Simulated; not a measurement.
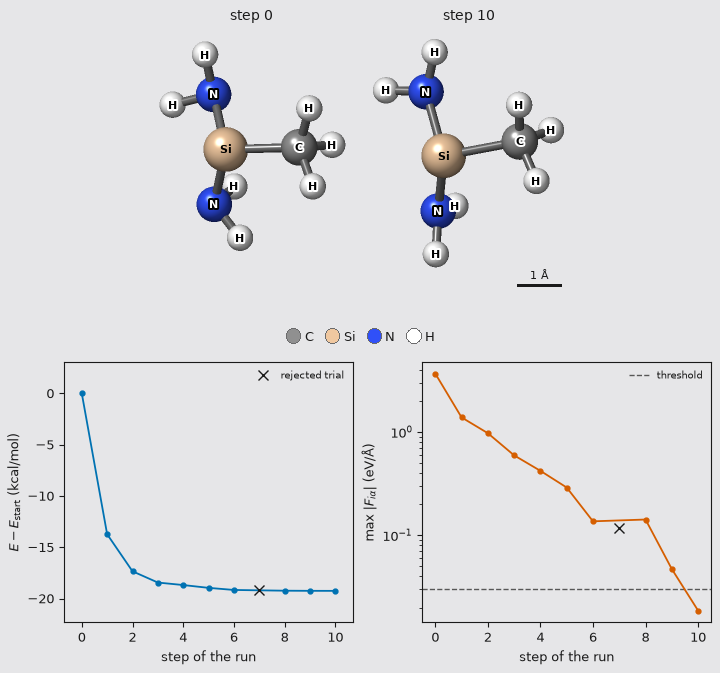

First and last geometry of a relaxation of CH$_{7}$N$_{2}$Si (multiplicity 2) (coarse preliminary run), with the history of the run. Style: ball-and-stick. Shown from a free direction.

The start comes from a force field.

Method: UKS PBE-D4/def2-SVP. Settings: force threshold 0.03 eV/Å; at most 200 steps.

> Did the run converge, and what did it change?

It converged. The largest move after the best rigid fit is that of an H atom, 0.62 Å. By element the largest moves are H 0.62 Å, N 0.26 Å, C 0.17 Å, Si 0.16 Å. Among the contacts that change: C–Si 1.774 → 1.908 Å, N–Si 1.692 → 1.758 Å, H–N 1.078 → 1.025 Å, N–Si 1.706 → 1.745 Å. Among the angles between lasting bonds that change: Si–N–H 101.8° → 121.3°, Si–N–H 104.4° → 117.3°, Si–N–H 109.3° → 121.2°. After 9 accepted moves (10 points after the start) the energy has fallen by 19.3 kcal/mol. The largest force component goes from 3.7 to 0.019 eV/Å. The line search rejected the trial step at point 7 of the run, counted from 0.

A run of the calculation behind this (11 atoms in its input) took 16 s of wall time on 4 threads of Arm Neoverse V2. Command: `dft run in.yaml --threads 4 --pin off --events-out ev --progress --plain --max-ram 10444MiB`. The host was shared, so the time is rough. The program was a development build.
